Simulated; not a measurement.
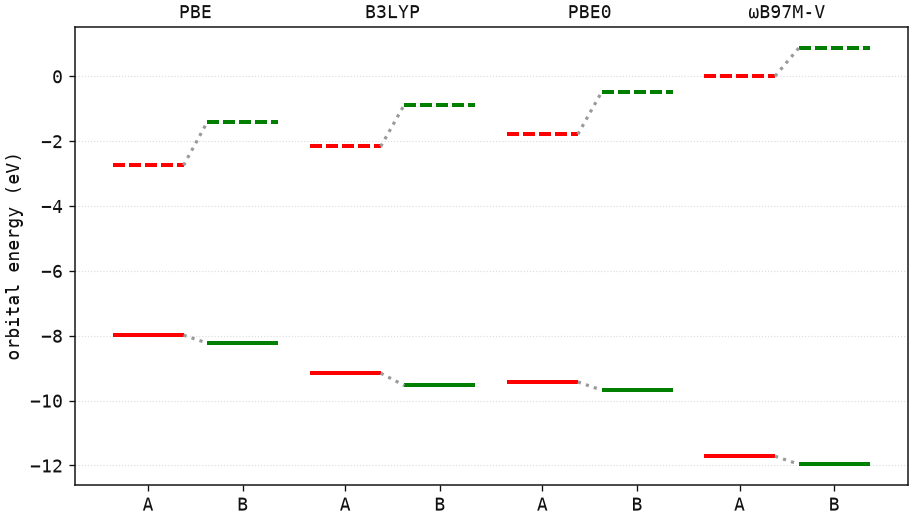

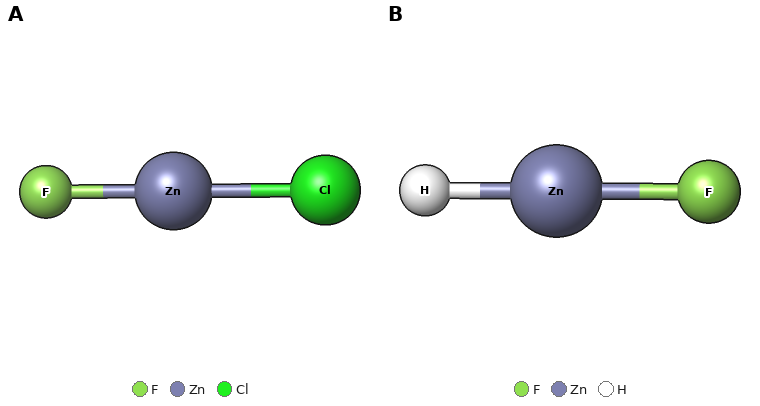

One change: A, ZnClF (SMILES [F][Zn][Cl]), becomes B, ZnHF (SMILES [F][ZnH]). Cl on Zn is replaced by H. HOMO (solid) and LUMO (dashed) computed in def2-TZVPP at PBE0-D4/def2-TZVP geometries, both minima by their frequencies, gas phase. Empty levels above zero depend strongly on the basis.

What does the change do to HOMO and LUMO?

PBE: the HOMO falls by 0.24 eV, the LUMO rises by 1.33 eV, and the separation goes from 5.24 to 6.81 eV. B3LYP: the HOMO falls by 0.38 eV, the LUMO rises by 1.29 eV, and the separation goes from 6.99 to 8.66 eV. PBE0: the HOMO falls by 0.25 eV, the LUMO rises by 1.30 eV, and the separation goes from 7.64 to 9.18 eV. ωB97M-V: the HOMO falls by 0.24 eV, the LUMO rises by 0.86 eV, and the separation goes from 11.72 to 12.83 eV.

Do the functionals agree on the effect?

They agree on the direction for both levels; the HOMO shift lies between −0.38 and −0.24 eV and the LUMO shift between 0.86 and 1.33 eV, while the separations themselves differ by up to 6.5 eV between functionals.
